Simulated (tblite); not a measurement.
# Frequency calculation of C5H11BF2Si

C5H11BF2Si, computed with GFN2-xTB harmonic vibrations, gas phase (tblite 0.8.0).

It belongs to a series of runs on one base structure; here: constitutional isomer.

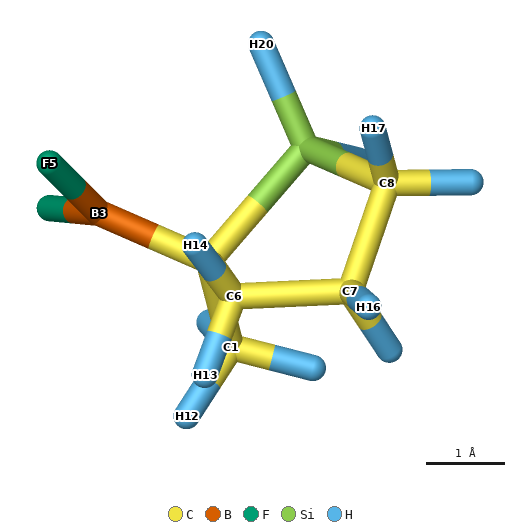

*The input geometry (stick view, seen at a tilt; atoms are numbered from 1 in the order of the input).*

**Key numbers**

```csv
quantity,value
outcome,converged
total energy,−784.9544 eV
zero-point energy,96.5570 kcal/mol
hardware,"1 CPU thread, shared host"
wall time,0.89 s
peak memory,0.18 GiB
```

**The input**
```
{"job": {"kind": "ir", "xc": "GFN2-xTB", "basis": "xTB"}, "charge": 0, "multiplicity": 1}
C      1.529510    -1.078800     0.381068
C      0.740413     0.051445    -0.295964
B      1.639671     1.002434    -1.132290
F      2.911466     1.243737    -0.844526
F      1.182505     1.757130    -2.122868
C     -0.475795    -0.507857    -1.059865
C     -1.605943    -0.817029    -0.081217
C     -1.828651     0.424929     0.786264
Si    -0.093902     1.160170     1.068831
H      2.413371    -0.680959     0.873757
H      0.927983    -1.600443     1.122532
H      1.856505    -1.805694    -0.361849
H     -0.191414    -1.400772    -1.620913
H     -0.823796     0.239200    -1.776552
H     -1.324578    -1.660934     0.550253
H     -2.514553    -1.095483    -0.618211
H     -2.452591     1.138672     0.247131
H     -2.359482     0.176392     1.702592
H      0.506763     0.864420     2.372503
H     -0.042633     2.600122     0.806288
```

The first line tells a small driver script what to run in tblite; the rest is the geometry in Å.

Run as:
```bash
OMP_NUM_THREADS=1 python <driver script> task.json out
```

**Log**
```
mode    cm-1     km/mol
  1      52.8      0.10
  2      65.7      0.41
  3     108.7      1.08
  4     154.7      0.63
  5     212.7      0.10
  6     239.7      0.33
  7     258.3      1.64
  8     299.3      9.76
  9     352.3      7.60
 10     417.5      7.83
 11     443.0     19.34
 12     474.2     13.47
 13     519.4     35.04
 14     527.3     18.60
 15     536.5      6.86
 16     603.6     40.32
 17     659.7    167.02
 18     712.6    113.68
 19     776.5     91.40
 20     780.6    166.90
 21     791.3    121.86
 22     888.6     23.14
 23     927.7      8.50
 24     970.0      9.63
 25     989.4      8.49
 26    1045.5     19.17
 27    1084.3      4.87
 28    1088.1     20.87
 29    1147.0     70.86
 30    1155.8     52.89
 31    1169.3     10.06
 32    1230.9    334.32
 33    1234.7     60.52
 34    1265.6      5.15
 35    1299.1    326.53
 36    1322.5      9.34
 37    1341.2     43.20
 38    1417.0      1.56
 39    1473.8      2.50
 40    1487.8      1.09
 41    1498.9      1.66
 42    1508.6      2.66
 43    1510.6      9.01
 44    2253.5    429.77
 45    2268.6    202.52
 46    2964.7     32.75
 47    2969.6     19.72
 48    2980.8      8.17
 49    2987.1     73.96
 50    2993.3     53.06
 51    3004.7     38.09
 52    3018.0     23.38
 53    3019.6     50.90
 54    3039.9     23.45
```

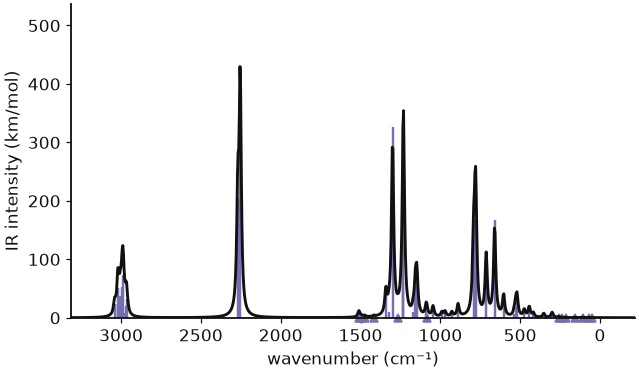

*Harmonic infrared spectrum, unscaled: sticks (degenerate modes added up, dark ones marked on the axis) with a Lorentzian envelope of 16 cm⁻¹ full width, scaled to the tallest stick.*

54 modes from 53 to 3040 cm⁻¹, none imaginary. The strongest line is at 2254 cm⁻¹ (430 km/mol).

Hardware used: one thread of Arm Neoverse V1. The machine was shared with other jobs.
